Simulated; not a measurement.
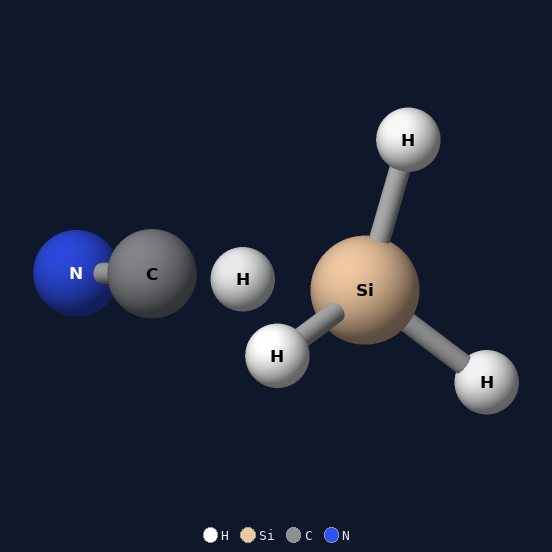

State: neutral, doublet. Geometry: start. Properties computed with UKS PBE0-D4/def2-SVP.

**Estimate the dipole moment.**

4.88 D.

**Estimate the ⟨S²⟩ of the determinant.**

0.758.

Time and hardware: the PBE0-D4/def2-SVP run behind this (7 atoms in its input) took 34 s of wall time on 2 threads (processor not recorded). The program was a development build.
